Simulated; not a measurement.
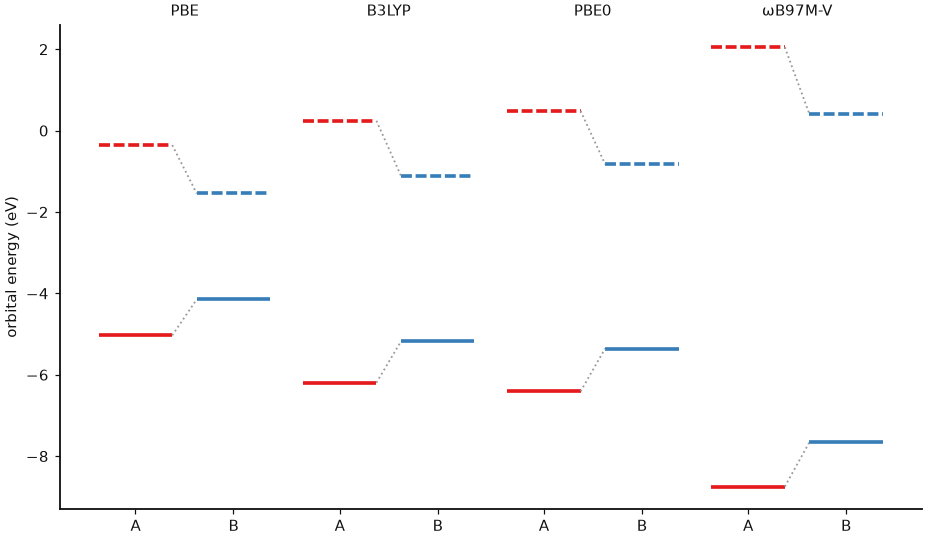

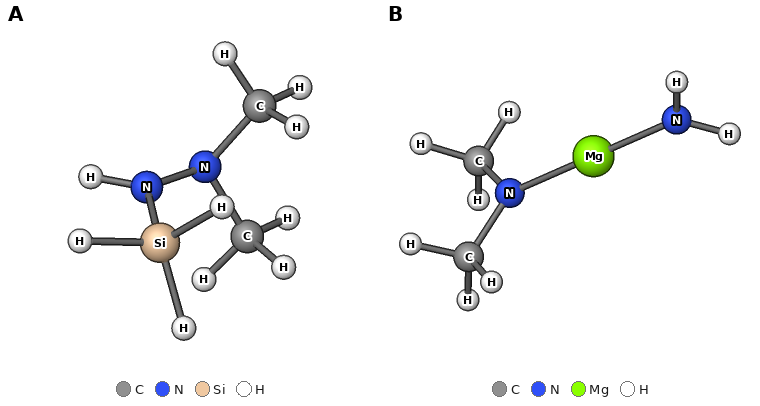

One change: A, C₂H₁₀N₂Si (SMILES CN(C)N[SiH3]), becomes B, C₂H₈MgN₂ (SMILES C[N](C)[Mg][NH2]). SiNH₄ (bound through N) on N is replaced by MgNH₂ (bound through Mg). HOMO (solid) and LUMO (dashed) computed in def2-TZVPP at PBE0-D4/def2-TZVP geometries, both minima by their frequencies, gas phase. Empty levels above zero depend strongly on the basis.

Q: What does the change do to HOMO and LUMO?

A: PBE: the HOMO rises by 0.89 eV, the LUMO falls by 1.19 eV, and the separation goes from 4.68 to 2.60 eV. B3LYP: the HOMO rises by 1.01 eV, the LUMO falls by 1.35 eV, and the separation goes from 6.44 to 4.07 eV. PBE0: the HOMO rises by 1.05 eV, the LUMO falls by 1.31 eV, and the separation goes from 6.89 to 4.53 eV. ωB97M-V: the HOMO rises by 1.09 eV, the LUMO falls by 1.64 eV, and the separation goes from 10.80 to 8.08 eV.

Q: Do the functionals agree on the effect?

A: They agree on the direction for both levels; the HOMO shift lies between 0.89 and 1.09 eV and the LUMO shift between −1.64 and −1.19 eV, while the separations themselves differ by up to 6.1 eV between functionals.

Known limits of this run: one conformer of each flexible molecule.
